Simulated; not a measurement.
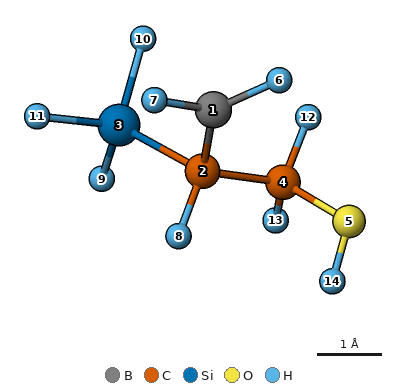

This is the input geometry for a relaxation of C2H9BOSi. Style: ball-and-stick. Shown from a free direction.

The run prepares the start of a later molecular dynamics calculation, from a guessed geometry.

Method: RKS r2SCAN/STO-3G.

The input:
```yaml
crystal:
  periodic: [false, false, false]
  atoms:
    - { symbol: B, position_ang: [-1.3484, 0.2972, 0.9061] }
    - { symbol: C, position_ang: [-0.1119, 0.3719, -0.0495] }
    - { symbol: Si, position_ang: [1.3917, 0.2926, 1.0151] }
    - { symbol: C, position_ang: [-0.0363, -0.768, -1.0672] }
    - { symbol: O, position_ang: [-1.2065, -0.6862, -1.9491] }
    - { symbol: H, position_ang: [-2.2057, -0.4974, 0.7848] }
    - { symbol: H, position_ang: [-1.5327, 1.1921, 1.7051] }
    - { symbol: H, position_ang: [-0.0543, 1.3602, -0.5989] }
    - { symbol: H, position_ang: [2.627, 0.384, 0.2228] }
    - { symbol: H, position_ang: [1.4366, -0.9747, 1.7989] }
    - { symbol: H, position_ang: [1.4156, 1.4188, 1.9945] }
    - { symbol: H, position_ang: [-0.143, -1.7474, -0.5176] }
    - { symbol: H, position_ang: [0.7858, -0.7431, -1.6699] }
    - { symbol: H, position_ang: [-1.031, 0.0707, -2.5463] }
basis:
  gaussian: { orbitals: STO-3G }
hamiltonian:
  xc: r2scan
relax:
  f_tol: 0.02
  max_steps: 40
scf:
  lower_state_search: "off"
```

Run as
```bash
dft run input.yaml --threads 1 --pin off --max-ram 2048MiB --backend cpu --events-out ev --progress --plain --runs-dir out
```

Question: Where does the relaxation end?

Answer: H6 moves most after the best rigid fit: 0.61 Å. By element the largest moves are H 0.61 Å, O 0.12 Å, C 0.09 Å, Si 0.09 Å, B 0.06 Å. Among the contacts that change: C4–H13 1.020 → 1.117 Å, C2–Si3 1.844 → 1.912 Å, Si3–H11 1.493 → 1.445 Å, O5–H14 0.980 → 1.027 Å. Bond angles that change, for instance: C2–C4–H13 114.5° → 109.5°, H12–C4–H13 112.7° → 107.7°, O5–C4–H13 106.6° → 111.5°. Among other motions, groups turn about B1–C2 by about 30°. After 11 geometry steps the energy has fallen by 0.721 eV. The largest force component goes from 4.6 to 0.017 eV/Å.

History of the run:

```csv
step,"E − E(0), eV","largest force component, eV/Å"
0,0.0000,4.6459
1,-0.3940,2.2509
2,-0.6252,0.7557
3,-0.6443,1.2528
4,-0.6872,0.3375
5,-0.7098,0.1572
6,-0.7152,0.1363
7,-0.7170,0.1403
8,-0.7204,0.0585
9,-0.7212,0.0812
10,-0.7213,0.0486
11,-0.7214,0.0174
```

Final geometry:

```xyz
14

B    -1.3287    0.3569    0.8932
C    -0.1385    0.4068   -0.0809
Si    1.3642    0.2561    1.0922
C    -0.0733   -0.7454   -1.1477
O    -1.2311   -0.7595   -2.0459
H    -1.7978   -0.6742    1.2016
H    -1.7156    1.3362    1.4136
H    -0.0171    1.3826   -0.5792
H     2.5554    0.2218    0.2717
H     1.2854   -0.9632    1.8635
H     1.4308    1.3909    1.9848
H    -0.0885   -1.7284   -0.6350
H     0.8854   -0.6739   -1.7171
H    -1.1437    0.1639   -2.4861
```

After the run, drawn alike:

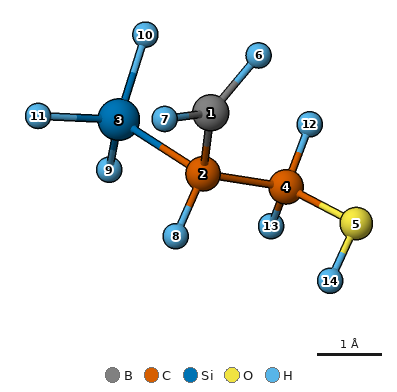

Limits of the set-up: STO-3G is a minimal basis, so the numbers are rough.

Timing: the r2SCAN/STO-3G relaxation behind this (14 atoms in its input) took 46 s of wall time on one thread of Arm Neoverse V1, with a peak memory of 0.14 GiB. The host was shared, so the time is rough. The program was a development build.
